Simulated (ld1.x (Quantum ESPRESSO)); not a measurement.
# A PAW potential for chromium, from input to tests

Task: generate the file, and judge it by its errors in other configurations, its logarithmic derivatives, its ghosts and its cutoff.

Program: ld1.x (Quantum ESPRESSO) 7.5. Reference atom: LDA (PZ), scalar-relativistic, spherical and spin-unpolarised. All values are calculated.

## Step 1: The atom and the settings

The settings as typed:

```
element                 : chromium (Cr, Z = 24)
type                    : PAW
frozen core             : [Ar]
valence charge          : 6
reference configuration : 3d5 4s0 4p1
partial waves           : 4s (bound, empty): rcut 2.40, rcutus 2.55 bohr; 4s channel at 0.95 Ry: rcut 2.40, rcutus 2.55 bohr; 4p (bound): rcut 2.95, rcutus 4.00 bohr; 4p channel at 3.1 Ry: rcut 2.95, rcutus 4.00 bohr; 3d (bound): rcut 1.25, rcutus 1.55 bohr; 3d channel at 0.1 Ry: rcut 1.25, rcutus 1.55 bohr
local potential         : all-electron potential smoothed inside 1.35 bohr (lloc = -1)
core correction         : Bessel-smoothed model core inside 1.45 bohr
augmentation charge     : GAUSS, radius 1.05 bohr
```

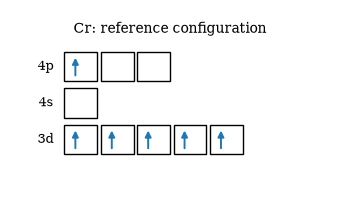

The outer shells as boxes. The arrows follow Hund's rule for the drawing; the calculation itself is spin-unpolarised.

An earlier all-electron run gives the scale for the radii.

All-electron outer shells of the reference configuration (LDA (PZ), scalar-relativistic, ld1.x):

| shell | level (eV) | outermost node (bohr) | outermost maximum (bohr) |
| --- | --- | --- | --- |
| 3s | -74.96 | 0.36 | 0.78 |
| 3p | -46.76 | 0.33 | 0.80 |
| 4s | -5.16 | 1.12 | 2.68 |
| 3d | -4.49 | – | 0.84 |
| 4p | -1.85 | 1.24 | 3.70 |

## Step 2: The generation run

Contents of Cr.in:

```
 &input
   title='Cr', zed=24., rel=1, dft='PZ', iswitch=3,
   config='[Ar] 3d5 4s0 4p1',
   nld=3, rlderiv=4.35, eminld=-2.0, emaxld=5.0, deld=0.02
 /
 &inputp
   pseudotype=3, lpaw=.true., tm=.true., lloc=-1, rcloc=1.35,
   nlcc=.true., new_core_ps=.true., rcore=1.45,
   which_augfun='GAUSS', rmatch_augfun=1.05,
   file_pseudopw='Cr.UPF', file_wfcaegen='ae.wfc', file_wfcncgen='nc.wfc', file_beta='beta', file_chi='chi', file_wfcusgen='us.wfc'
 /
6
4S  1  0   0.00   0.00  2.40  2.55  0.0
4S  1  0   0.00   0.95  2.40  2.55  0.0
4P  2  1   1.00   0.00  2.95  4.00  0.0
4P  2  1   0.00   3.10  2.95  4.00  0.0
3D  3  2   5.00   0.00  1.25  1.55  0.0
3D  3  2   0.00   0.10  1.25  1.55  0.0
 &test
   configts(1)='3d5 4s0 4p1'
 /
```

Command:

```bash
ld1.x < Cr.in > Cr.out
```

The output, Cr.out (without the banner and most projector matrices):

```text
     Program LD1 v.7.5
     --------------------------- All-electron run ----------------------------

     Cr
     scalar relativistic calculation

     atomic number is 24.00
     dft =PZ   lsd =0 sic =0 latt =0  beta=0.20 tr2=1.0E-14
     Exchange-correlation= PZ
                           (   1   1   0   0   0   0   0)
     mesh =1183 r(mesh) =  99.18097 a.u. xmin = -7.00 dx = 0.01250
     1 Ry =  13.60569312 eV, c = 137.03599908

     n l     nl                  e(Ry)          e(Ha)          e(eV)
     1 0     1S 1( 2.00)      -431.2999      -215.6500     -5868.1341
     2 0     2S 1( 2.00)       -49.0062       -24.5031      -666.7628
     2 1     2P 1( 6.00)       -41.2771       -20.6385      -561.6030
     3 0     3S 1( 2.00)        -5.5094        -2.7547       -74.9586
     3 1     3P 1( 6.00)        -3.4368        -1.7184       -46.7602
     3 2     3D 1( 5.00)        -0.3298        -0.1649        -4.4873
     4 0     4S 1( 0.00)        -0.3789        -0.1895        -5.1552
     4 1     4P 1( 1.00)        -0.1357        -0.0679        -1.8467

     final scf error:  3.2E-15 reached in  31 iterations

     Etot =   -2096.719564 Ry,   -1048.359782 Ha,  -28527.322957 eV

     Ekin =    2116.870941 Ry,    1058.435471 Ha,   28801.496405 eV
     Encl =   -5005.725301 Ry,   -2502.862651 Ha,  -68106.362309 eV
     Eh   =     885.091754 Ry,     442.545877 Ha,   12042.286793 eV
     Exc  =     -92.956958 Ry,     -46.478479 Ha,   -1264.743847 eV

     normalization and overlap integrals

     s(1S/1S) =  1.000000  <r> =   0.0637  <r2> =    0.0055  r(max) =   0.0417
     s(2S/2S) =  1.000000  <r> =   0.2939  <r2> =    0.1021  r(max) =   0.2428
     s(2P/2P) =  1.000000  <r> =   0.2602  <r2> =    0.0834  r(max) =   0.1988
     s(3S/3S) =  1.000000  <r> =   0.9042  <r2> =    0.9457  r(max) =   0.7764
     s(3P/3P) =  1.000000  <r> =   0.9678  <r2> =    1.1089  r(max) =   0.7961
     s(3D/3D) =  1.000000  <r> =   1.4674  <r2> =    3.0355  r(max) =   0.8369
     s(4S/4S) =  1.000000  <r> =   3.3052  <r2> =   12.7106  r(max) =   2.6763
     s(4P/4P) =  1.000000  <r> =   4.7797  <r2> =   27.1029  r(max) =   3.7041

     ------------------------ End of All-electron run ------------------------

     --------------------- Generating PAW atomic setup --------------------

      Generating local potential from pseudized AE potential:
      Matching radius rcloc =   1.3500

      Local pseudo, rcloc= 1.346 Estimated cut-off energy=    13.61 Ry

      Computing core charge for nlcc:

       r > 1.45 : true rho core
      Core charge pseudized with two Bessel functions
      Integrated core pseudo-charge :   8.45
      Wfc-us  4S rcutus= 2.578  Estimated cut-off energy=     6.61 Ry
      Wfc-us  4S rcutus= 2.578  Estimated cut-off energy=     9.17 Ry
      Wfc-us  4P rcutus= 4.043  Estimated cut-off energy=     4.63 Ry
      Wfc-us  4P rcutus= 4.043  Estimated cut-off energy=     6.69 Ry
      Wfc-us  3D rcutus= 1.564  Estimated cut-off energy=    46.81 Ry
      Wfc-us  3D rcutus= 1.564  Estimated cut-off energy=    49.41 Ry

     Required augmentation: GAUSS   radius:    1.050000
     Message from routine us2paw:
     GAUSS augmentation functions are ususally harder than BESSEL; use BESSEL instead unless you have discontinuity in local potential

     Estimated PAW energy = -104.757408 Ryd

     The PAW screened D coefficients
     0.70292     0.84909     0.00000     0.00000     0.00000     0.00000
     0.84909     1.03862     0.00000     0.00000     0.00000     0.00000
     0.00000     0.00000     0.15748     0.26683     0.00000     0.00000
     0.00000     0.00000     0.26683     0.56064     0.00000     0.00000
     0.00000     0.00000     0.00000     0.00000    -0.95870    -0.58683
     0.00000     0.00000     0.00000     0.00000    -0.58683    -0.35524

     The PAW descreened D coefficients (US)
    -0.43623    -0.55601     0.00000     0.00000     0.00000     0.00000
    -0.55601    -0.69446     0.00000     0.00000     0.00000     0.00000
     0.00000     0.00000    -0.58424    -0.50374     0.00000     0.00000
     0.00000     0.00000    -0.50374    -1.33648     0.00000     0.00000
     0.00000     0.00000     0.00000     0.00000     3.18177     2.17927
     0.00000     0.00000     0.00000     0.00000     2.17927     1.49050

     ------------------- End of pseudopotential generation -------------------

     [... the all-electron block is printed once more ...]


     Computing logarithmic derivative in   4.33064
     Computing logarithmic derivative in   4.33064
     Computing the partial wave expansion
     R is outside the sphere for l=    0 j= 0.00
     R is outside the sphere for l=    0 j= 0.00
     R is outside the sphere for l=    1 j= 0.00
     R is outside the sphere for l=    1 j= 0.00
     R is outside the sphere for l=    2 j= 0.00
     R is outside the sphere for l=    2 j= 0.00

     ---------------------- Testing the pseudopotential ----------------------

     Cr
     scalar relativistic calculation

     atomic number is 24.00   valence charge is  6.00
     dft = SLA  PZ   NOGX NOGC   lsd =0 sic =0 latt =0  beta=0.20 tr2=1.0E-14
     mesh =1183 r(mesh) =  99.18097 xmin = -7.00 dx = 0.01250

     n l     nl             e AE (Ry)        e PS (Ry)    De AE-PS (Ry)
     3 2     3D   1( 5.00)       -0.32981       -0.32982        0.00000
     1 0     4S   1( 0.00)       -0.37890       -0.37890        0.00000
     2 1     4P   1( 1.00)       -0.13573       -0.13573        0.00000

     eps = 8.1E-15  iter =  4

     Etot =   -2096.719564 Ry,   -1048.359782 Ha,  -28527.322957 eV
     Etotps =  -104.757414 Ry,     -52.378707 Ha,   -1425.297222 eV

     Ekin =      48.789352 Ry,      24.394676 Ha,     663.812950 eV
     Encl =     -79.630090 Ry,     -39.815045 Ha,   -1083.422569 eV
     Ehrt =      19.040277 Ry,       9.520139 Ha,     259.056168 eV
     Ecxc =     -92.956953 Ry,     -46.478476 Ha,   -1264.743771 eV
     (Ecc =     -12.715678 Ry,      -6.357839 Ha,    -173.005608 eV)

     ---------------------- End of pseudopotential test ----------------------
```

It took 2.2 s on 1 thread, shared host. This counts the later configuration tests of the new file too.

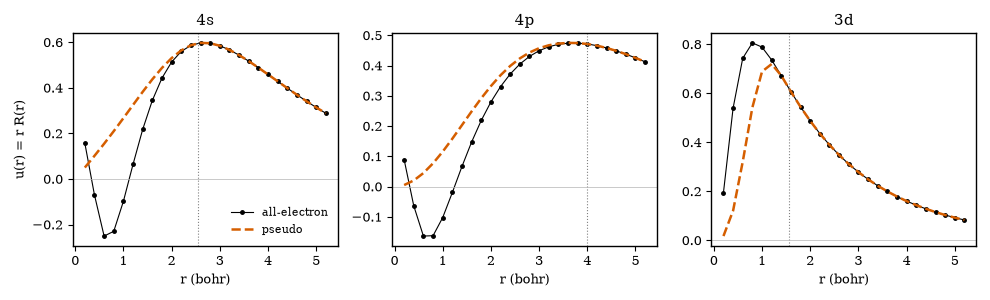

All-electron and pseudo partial waves (4s, 4p, 3d), with the matching radii dotted. The curves join 26 sampled radii, too few to resolve the innermost nodes.

## Step 3: Transferability test

Contents of Cr.test.in:

```
 &input
   title='Cr', zed=24., rel=1, dft='PZ', iswitch=2,
   config='[Ar] 3d5 4s0 4p1'
 /
 &test
   file_pseudo='Cr.UPF', nconf=10,
   configts(1)='3d5 4s0 4p1',
   configts(2)='3d5 4s1 4p0',
   configts(3)='3d5 4s0 4p0',
   configts(4)='3d4 4s0 4p0',
   configts(5)='3d3 4s0 4p0',
   configts(6)='3d5.5 4s0.5 4p0',
   configts(7)='3d5 4s0.5 4p0',
   configts(8)='3d2 4s0 4p0',
   configts(9)='3d5 4s0 4p1', lsdts(9)=1,
   configts(10)='3d5 4s1 4p0', lsdts(10)=1
 /
```

Command:

```bash
ld1.x < Cr.test.in > Cr.test.out
```

Cr.test.out, the pseudopotential blocks, each with the warnings that came before it:

```text
     ---------------------- Testing the pseudopotential ----------------------

     Cr
     scalar relativistic calculation

     atomic number is 24.00   valence charge is  6.00
     dft =SLA  PZ   NOGX NOGC   lsd =0 sic =0 latt =0  beta=0.20 tr2=1.0E-14
     mesh =1183 r(mesh) =  99.18097 xmin = -7.00 dx = 0.01250

     n l     nl             e AE (Ry)        e PS (Ry)    De AE-PS (Ry)
     3 2     3D   1( 5.00)       -0.32981       -0.32982        0.00000
     1 0     4S   1( 0.00)       -0.37890       -0.37890        0.00000
     2 1     4P   1( 1.00)       -0.13573       -0.13573        0.00000

     eps = 8.1E-15  iter =  4

     Etot =   -2096.719564 Ry,   -1048.359782 Ha,  -28527.322957 eV
     Etotps =  -104.757414 Ry,     -52.378707 Ha,   -1425.297222 eV

     Ekin =      48.789352 Ry,      24.394676 Ha,     663.812950 eV
     Encl =     -79.630090 Ry,     -39.815045 Ha,   -1083.422569 eV
     Ehrt =      19.040277 Ry,       9.520139 Ha,     259.056168 eV
     Ecxc =     -92.956953 Ry,     -46.478476 Ha,   -1264.743771 eV
     (Ecc =     -12.715678 Ry,      -6.357839 Ha,    -173.005608 eV)

     ---------------------- End of pseudopotential test ----------------------

     ---------------------- Testing the pseudopotential ----------------------

     Cr
     [...]
     n l     nl             e AE (Ry)        e PS (Ry)    De AE-PS (Ry)
     3 2     3D   1( 5.00)       -0.23010       -0.23160        0.00149
     1 0     4S   1( 1.00)       -0.30859       -0.30730       -0.00128
     2 1     4P   1( 0.00)       -0.07955       -0.07788       -0.00167

     eps = 1.5E-15  iter = 14

     Etot =   -2096.955018 Ry,   -1048.477509 Ha,  -28530.526465 eV
     Etotps =  -104.993232 Ry,     -52.496616 Ha,   -1428.505698 eV
     dEtot_ae =      -0.235453 Ry
     dEtot_ps =      -0.235819 Ry,   Delta E=       0.000365 Ry

     [...]
     ---------------------- End of pseudopotential test ----------------------

     ---------------------- Testing the pseudopotential ----------------------

     Cr
     [...]
     n l     nl             e AE (Ry)        e PS (Ry)    De AE-PS (Ry)
     3 2     3D   1( 5.00)       -0.74693       -0.74787        0.00094
     1 0     4S   1( 0.00)       -0.74880       -0.74723       -0.00157
     2 1     4P   1( 0.00)       -0.44851       -0.44315       -0.00536  !

     eps = 2.0E-16  iter = 10

     Etot =   -2096.430209 Ry,   -1048.215105 Ha,  -28523.386080 eV
     Etotps =  -104.469697 Ry,     -52.234849 Ha,   -1421.382640 eV
     dEtot_ae =       0.289355 Ry
     dEtot_ps =       0.287716 Ry,   Delta E=       0.001639 Ry

     [...]
     ---------------------- End of pseudopotential test ----------------------

     ---------------------- Testing the pseudopotential ----------------------

     Cr
     [...]
     n l     nl             e AE (Ry)        e PS (Ry)    De AE-PS (Ry)
     3 2     3D   1( 4.00)       -1.70088       -1.72804        0.02716  !
     1 0     4S   1( 0.00)       -1.37919       -1.38182        0.00263
     2 1     4P   1( 0.00)       -0.98866       -0.99302        0.00436

     eps = 7.5E-15  iter =  7

     Etot =   -2095.229013 Ry,   -1047.614506 Ha,  -28507.042973 eV
     Etotps =  -103.257920 Ry,     -51.628960 Ha,   -1404.895577 eV
     dEtot_ae =       1.490551 Ry
     dEtot_ps =       1.499493 Ry,   Delta E=      -0.008942 Ry

     [...]
     ---------------------- End of pseudopotential test ----------------------

     ---------------------- Testing the pseudopotential ----------------------

     Cr
     [...]
     n l     nl             e AE (Ry)        e PS (Ry)    De AE-PS (Ry)
     3 2     3D   1( 3.00)       -2.89523       -3.00206        0.10683  !
     1 0     4S   1( 0.00)       -2.12846       -2.15360        0.02514  !
     2 1     4P   1( 0.00)       -1.65555       -1.69698        0.04143  !

     eps = 8.5E-18  iter =  7

     Etot =   -2092.948657 Ry,   -1046.474329 Ha,  -28476.017156 eV
     Etotps =  -100.915794 Ry,     -50.457897 Ha,   -1373.029320 eV
     dEtot_ae =       3.770907 Ry
     dEtot_ps =       3.841620 Ry,   Delta E=      -0.070713 Ry

     [...]
     ---------------------- End of pseudopotential test ----------------------

     ---------------------- Testing the pseudopotential ----------------------

     Cr
     [...]
     n l     nl             e AE (Ry)        e PS (Ry)    De AE-PS (Ry)
     3 2     3D   1( 5.50)       -0.15752       -0.15746       -0.00006
     1 0     4S   1( 0.50)       -0.28707       -0.28625       -0.00082
     2 1     4P   1( 0.00)       -0.07073       -0.06860       -0.00212

     eps = 6.8E-15  iter = 11

     Etot =   -2096.902287 Ry,   -1048.451143 Ha,  -28529.809022 eV
     Etotps =  -104.941259 Ry,     -52.470630 Ha,   -1427.798569 eV
     dEtot_ae =      -0.182722 Ry
     dEtot_ps =      -0.183846 Ry,   Delta E=       0.001123 Ry

     [...]
     ---------------------- End of pseudopotential test ----------------------

     ---------------------- Testing the pseudopotential ----------------------

     Cr
     [...]
     n l     nl             e AE (Ry)        e PS (Ry)    De AE-PS (Ry)
     3 2     3D   1( 5.00)       -0.47606       -0.47729        0.00123
     1 0     4S   1( 0.50)       -0.52289       -0.52159       -0.00130
     2 1     4P   1( 0.00)       -0.25722       -0.25404       -0.00318

     eps = 1.0E-14  iter = 12

     Etot =   -2096.747878 Ry,   -1048.373939 Ha,  -28527.708181 eV
     Etotps =  -104.786704 Ry,     -52.393352 Ha,   -1425.695742 eV
     dEtot_ae =      -0.028313 Ry
     dEtot_ps =      -0.029291 Ry,   Delta E=       0.000977 Ry

     [...]
     ---------------------- End of pseudopotential test ----------------------

     Warning: n=2, l=1 expected 0 nodes, found 1
     ---------------------- Testing the pseudopotential ----------------------

     Cr
     [...]
     n l     nl             e AE (Ry)        e PS (Ry)    De AE-PS (Ry)
     3 2     3D   1( 2.00)       -4.28266       -4.53634        0.25368  !
     1 0     4S   1( 0.00)       -2.97744       -3.04911        0.07167  !
     2 1     4P   1( 0.00)       -2.43099       -2.78384        0.35285  !

     eps = 7.4E-15  iter =  7

     Etot =   -2089.374513 Ry,   -1044.687256 Ha,  -28427.388441 eV
     Etotps =   -97.167134 Ry,     -48.583567 Ha,   -1322.026205 eV
     dEtot_ae =       7.345051 Ry
     dEtot_ps =       7.590280 Ry,   Delta E=      -0.245228 Ry

     [...]
     ---------------------- End of pseudopotential test ----------------------

     ---------------------- Testing the pseudopotential ----------------------

     Cr
     [...]
     n l     nl             e AE (Ry)        e PS (Ry)    De AE-PS (Ry)
     3 2     3D   1( 5.00)       -0.38280       -0.38015       -0.00264
     1 0     4S   1( 0.00)       -0.40811       -0.40858        0.00047
     2 1     4P   1( 1.00)       -0.15296       -0.15364        0.00068
     3 2     3D   2( 0.00)       -0.11581       -0.11383       -0.00198
     1 0     4S   2( 0.00)       -0.24630       -0.24499       -0.00131
     2 1     4P   2( 0.00)       -0.05385       -0.05344       -0.00041

     eps = 9.8E-15  iter = 13

     Etot =   -2097.066779 Ry,   -1048.533390 Ha,  -28532.047056 eV
     Etotps =  -105.103908 Ry,     -52.551954 Ha,   -1430.011524 eV
     dEtot_ae =      -0.347215 Ry
     dEtot_ps =      -0.346495 Ry,   Delta E=      -0.000720 Ry

     [...]
     ---------------------- End of pseudopotential test ----------------------

     ---------------------- Testing the pseudopotential ----------------------

     Cr
     [...]
     n l     nl             e AE (Ry)        e PS (Ry)    De AE-PS (Ry)
     3 2     3D   1( 5.00)       -0.28428       -0.28492        0.00063
     1 0     4S   1( 1.00)       -0.34128       -0.34059       -0.00069
     2 1     4P   1( 0.00)       -0.09581       -0.09417       -0.00164
     3 2     3D   2( 0.00)       -0.01737       -0.01821        0.00085
     1 0     4S   2( 0.00)       -0.17615       -0.17508       -0.00107
     2 1     4P   2( 0.00)       -0.01194       -0.01153       -0.00041

     eps = 7.7E-15  iter = 12

     Etot =   -2097.316373 Ry,   -1048.658186 Ha,  -28535.442951 eV
     Etotps =  -105.354063 Ry,     -52.677031 Ha,   -1433.415050 eV
     dEtot_ae =      -0.596809 Ry
     dEtot_ps =      -0.596649 Ry,   Delta E=      -0.000159 Ry

     [...]
     ---------------------- End of pseudopotential test ----------------------
```

The tests as a table, with energies relative to 3d5 4s0 4p1. Spin-polarised rows fill open shells by Hund's rule and count from the unpolarised reference. A star marks tests that logged a warning.

```tsv
valence configuration	charge	ΔE all-electron (eV)	error AE − PS (meV)
3d5 4s1 4p0	0	-3.204	+5.0
3d5 4s0 4p0	+1	3.937	+22
3d4 4s0 4p0	+2	20.280	-122
3d3 4s0 4p0	+3	51.306	-962
3d5.5 4s0.5 4p0	0	-2.486	+15
3d5 4s0.5 4p0	+0.5	-0.385	+13
3d2 4s0 4p0 *	+4	99.935	-3336
3d5 4s0 4p1 (spin-polarised)	0	-4.724	-9.8
3d5 4s1 4p0 (spin-polarised)	0	-8.120	-2.2
```

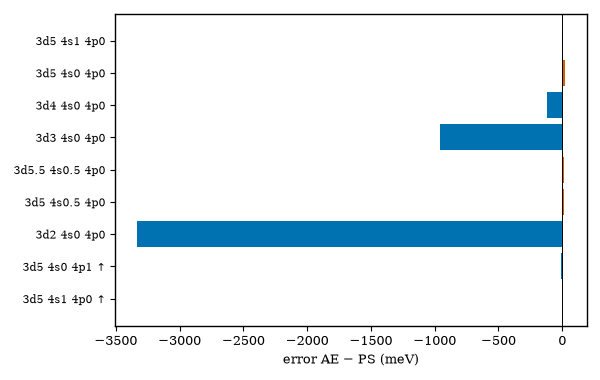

Error of the potential in each test configuration; ↑ marks spin-polarised tests.

## Step 4: Logarithmic derivatives

Taken from the files of the generation run. The phase is arctan(r·u′/u) with u = r·R, unwrapped, with energies in Ry. A pole is an energy at which the radial function vanishes at the test radius. The pseudo phase is shifted by a multiple of π to meet the all-electron one at the reference energy. Levels narrower than the energy grid can be missing from the poles. The last column is the largest difference on the grid between −1 and +1 Ry.

```tsv
channel	radius (bohr)	reference (Ry)	poles AE	poles PS	window around the reference with phases within 0.05 rad (Ry)	largest difference near zero (rad)
s	4.33	-0.38	-0.11, 2.39	-0.11, 2.38	below 3.9	0.000
p	4.33	-0.14	0.37, 2.94	0.36, 2.94, 4.03	below 1.1	0.017
d	4.33	-0.33	-0.30, 1.28, 3.94	-0.30, 1.28, 3.93	the whole range	0.000
```

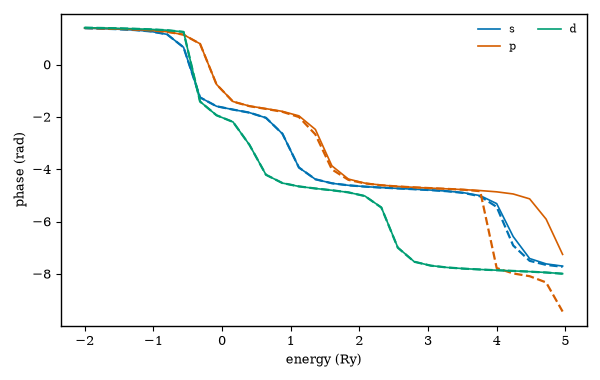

All-electron (solid) and pseudo (dashed) phases against energy.

## Step 5: Cutoff and ghost test in a Bessel basis

A separate test, outside the generator: the pseudo-atom's Hamiltonian at the reference potential is diagonalised in spherical Bessel functions j_l(qr) that vanish at 20 bohr, with q² up to the cutoff.

All-electron valence levels (Ry): 4s -0.3789, 4p -0.1357, 3d -0.3298. The lowest levels of each channel (Ry) by cutoff; the last column sums, over occupied levels, occupation times the distance from the level at 400 Ry. A positive value at high cutoff is not a bound level.

```
cutoff (Ry)     s #1     s #2     p #1     d #1    f #1  Σ f·Δε (mRy)
          8  -0.3789  -0.0292  -0.1357   0.0147  0.0844        1722.9
         12  -1.3997  -0.3789  -0.1357   0.0125  0.0844        1711.5
         21  -4.2588  -0.3789  -0.1357  -0.0487  0.0844        1405.6
         30  -4.8476  -0.3789  -0.1357  -0.2757  0.0844         270.8
         40  -5.0530  -0.3789  -0.1357  -0.3284  0.0844           7.0
         50  -5.0933  -0.3789  -0.1357  -0.3292  0.0844           3.0
         70  -5.1023  -0.3789  -0.1357  -0.3297  0.0844           0.5
         90  -5.1029  -0.3789  -0.1357  -0.3298  0.0844           0.2
        400  -5.1030  -0.3789  -0.1357  -0.3298  0.0844           0.0
```

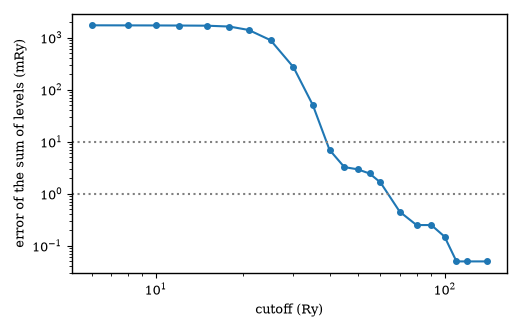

Occupation-weighted error of the valence levels against the cutoff; the dotted lines mark 10 and 1 mRy.

The sum stays within 10 mRy from 40 Ry and within 1 mRy from 70 Ry. The sum leaves out empty levels, which can need more. Ghost test: ghost state, bound below the all-electron valence or empty levels of the same l: s at -69.4 eV.

## Step 6: What came out

| quantity | value |
| --- | --- |
| cutoffs for 10 and 1 mRy, occupied levels | 40 Ry and 70 Ry |
| bound ghosts | s at -69.43 eV |
| largest test error (AE − PS), unpolarised tests | -3336 meV, for 3d2 4s0 4p0 (this test logged a warning) |
| largest phase difference near zero energy, channels read | 0.017 rad |
| lowest eigenvalue of the overlap (Bessel basis) | 0.280 (s) |

**Reading.** A bound ghost (s) makes it unfit for use: electrons can fall into a state that the atom doesn't have. By total energies transferability is poor: the largest error is 3336 meV on 99.9 eV, for 3d2 4s0 4p0. That test lies far up in energy; among those under 40 eV, nearer to bonding, the largest error is 122 meV. It counts as of middling hardness, with 40 Ry needed at the looser tolerance. The slowest occupied level is 3d: taken alone it needs 45 Ry to come within 1 mRy, against 6 Ry or less for 4p. Near zero energy the phases of the channels with partial waves agree within 0.017 rad. These are tests on the free atom; a crystal test is still owed.
